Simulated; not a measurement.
The calculation's input:

```
crystal:
  periodic: [false, false, false]
  atoms:
    - symbol: C
      position_ang: [0.710370, -1.504269, -1.310627]
    - symbol: C
      position_ang: [0.570173, -1.183018, 0.168706]
    - symbol: C
      position_ang: [-0.718114, -0.491312, 0.638258]
    - symbol: C
      position_ang: [-0.317980, 0.165504, 1.970736]
    - symbol: C
      position_ang: [1.059454, 0.729256, 1.690161]
    - symbol: C
      position_ang: [1.683624, -0.275054, 0.692120]
    - symbol: F
      position_ang: [0.929457, 1.917165, 0.967665]
    - symbol: O
      position_ang: [2.840009, -0.288978, 0.353620]
    - symbol: H
      position_ang: [0.565697, -0.596752, -1.918603]
    - symbol: H
      position_ang: [-0.028215, -2.254402, -1.631556]
    - symbol: H
      position_ang: [1.719002, -1.891345, -1.519319]
    - symbol: H
      position_ang: [0.690589, -2.119186, 0.755709]
    - symbol: H
      position_ang: [-1.571545, -1.179527, 0.733330]
    - symbol: H
      position_ang: [-0.998180, 0.292277, -0.086910]
    - symbol: H
      position_ang: [-0.238971, -0.596416, 2.766767]
    - symbol: H
      position_ang: [-1.013991, 0.944789, 2.316770]
    - symbol: H
      position_ang: [1.699759, 0.925650, 2.565334]
basis:
  gaussian:
    orbitals: def2-SVPD
hamiltonian:
  xc: {name: PBE0}
output: {forces: true, orbitals: {seedname: orbitals}}
```

Run with:

```sh
dft run input.yaml --threads 4 --pin off --max-ram 7830MiB --events-out events.jsonl --progress --plain --runs-dir runs
```

Geometry: r2SCAN-D4/def2-SVP.

Computed with isolated molecule in a Gaussian basis; Kohn-Sham density functional theory, functional PBE0.

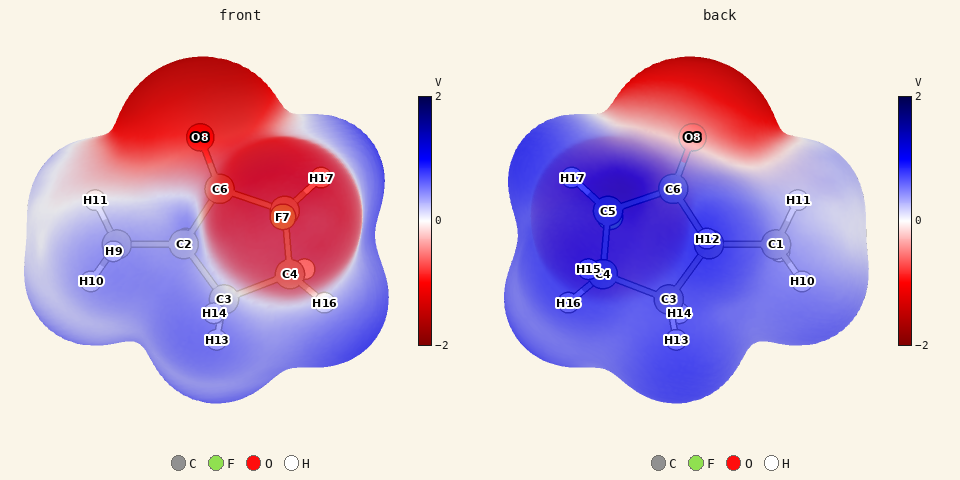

C6H9FO. The molecular electrostatic potential painted on the density surface at 0.001 e/bohr³, seen from the front and from behind; red is negative and blue positive.

Q: Where is the surface potential most negative and most positive?

A: The most negative region (about −1.5 V) lies over O8, the most positive (about +1.1 V) over C5, C6 and H15. O8 is a likely acceptor of a hydrogen bond.

Q: How polar is the molecule by this calculation?

A: Its dipole moment is 3.71 D.

Cost: the run behind this (17 atoms in its input) took 7.2 s (wall time) on 4 threads of Arm Neoverse V1. The host was shared, so the time is rough. The program was a development build.
